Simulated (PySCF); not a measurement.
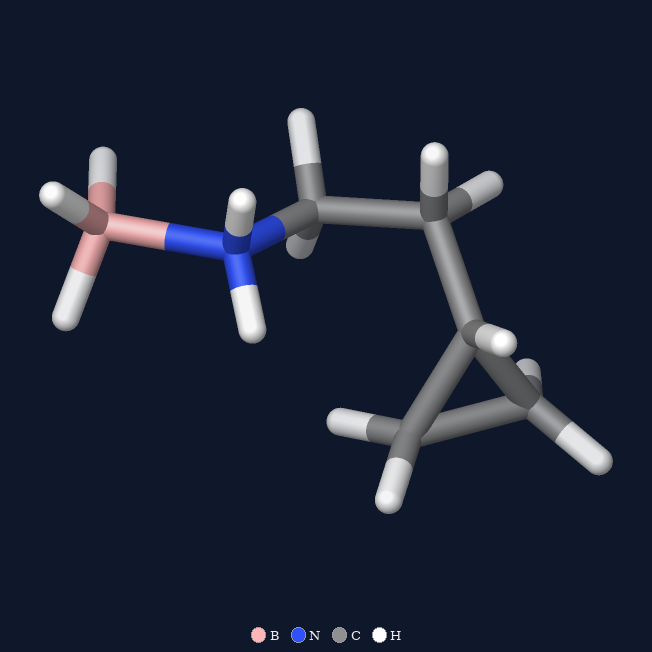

Rendered structure (stick style).

Geometry: a frame of a GFN2-xTB molecular-dynamics simulation, not a minimum.

Description:

Formula C5H14BN. SMILES: `[BH3-][NH2+]CCC1CC1`. Independent rings (smallest set): 1 of 3 members. Among its groups: B–H bond. Coordination, clear cases only: 1 B tetrahedral; 1 N tetrahedral; 2 C tetrahedral.

Cost: the PBE0/pcSseg-1 NMR shielding run behind this (21 atoms in its input) took 84 s of wall time on one thread (processor not recorded).
